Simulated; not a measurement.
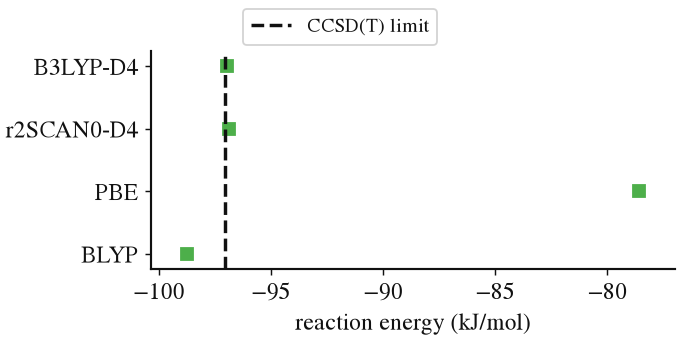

Electronic reaction energy of CH₇FSi₂ (C[SiH2][SiH2]F) + H₂O (O) → CH₆OSi (C[SiH2]O) + SiH₃F (F[SiH3]) (SMILES in brackets) at several levels (functionals in def2-TZVPP unless a basis is named), isolated molecules at PBE0-D4 triple-zeta geometries, minima by their frequencies, no zero-point or thermal terms. The line is frozen-core CCSD(T) at the basis limit (MP2 extrapolated from triple and quadruple zeta, plus CCSD(T) less MP2 in a smaller set). No dispersion term is added to PBE and BLYP.

What range do the values span, the line included?

Answer. From −98.7 kJ/mol (BLYP) to −78.6 kJ/mol (PBE).

What do zero-point energy and temperature add?

Answer. Zero-point change −1.0 kJ/mol; at 298.15 K and 1 bar the CCSD(T) limit plus thermal terms gives an enthalpy of reaction of −101.9 and a free energy of −100.6 kJ/mol (harmonic PBE0-D4 modes, ideal gas).

Caveats: one conformer of each flexible molecule.
